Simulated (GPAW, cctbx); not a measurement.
# Where the spherical-atom model fails for MgO

MgO in the hexagonal space group P6₃mc, with a = 3.315 Å and c = 5.121 Å. X-ray intensities were simulated from a PBE density from GPAW (a 550 eV cutoff and 7 × 7 × 4 k-points), with known thermal motion and noise (60,000 counts for the strongest reflection, and 1.5 % on top), and then refined in cctbx with spherical atoms, as is usual. The goodness of fit tells how far the misfit exceeds the noise, for three ranges of the data; d is the spacing of the reflecting planes.

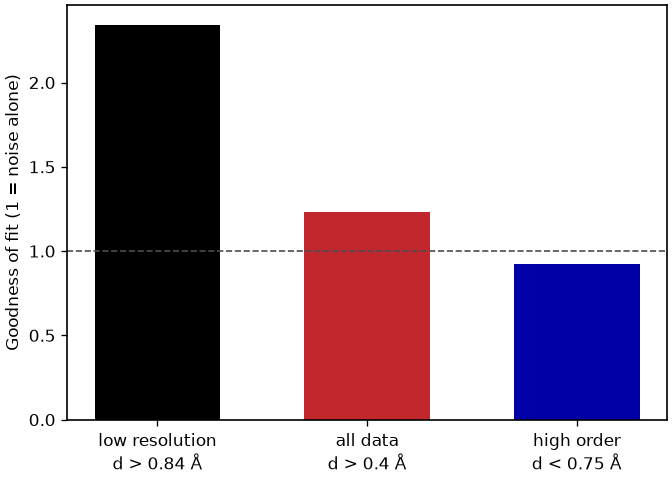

With the low-resolution data alone the goodness of fit is 2.3, with the high-order data 0.9. Electrons moved by bonding scatter mostly to low angles, and spherical atoms can't follow them there. In all three fits the displacement parameters stay within 5 % or three standard uncertainties of the true ones.

| data | unique reflections | goodness of fit | R1 (%) |
| --- | --- | --- | --- |
| low resolution | 43 | 2.34 | 0.86 |
| all data | 343 | 1.23 | 0.94 |
| high order | 280 | 0.92 | 0.96 |

This is not the usual form of MgO, which has the space group Fm3̄m.

Measured cost of the runs behind these results (MgO), on shared hosts:

| program | run | level | atoms | k-mesh | cutoff | hardware | runs | wall time |
| --- | --- | --- | --- | --- | --- | --- | --- | --- |
| GPAW | SCF and density | PBE | 4 | 7×7×4 | 550 eV | 4 MPI ranks of Arm Neoverse N1 | 1 | 14 s |
| cctbx | simulated reflections | – | – | – | – | 1 thread of Arm Neoverse N1 | 1 | 0.47 s |
| cctbx | refinement | – | – | – | – | 1 thread of Arm Neoverse N1 | 3 | 0.53 to 0.57 s each |

Each time is that of one step. Some steps read the files of earlier runs, which need not all be listed here.
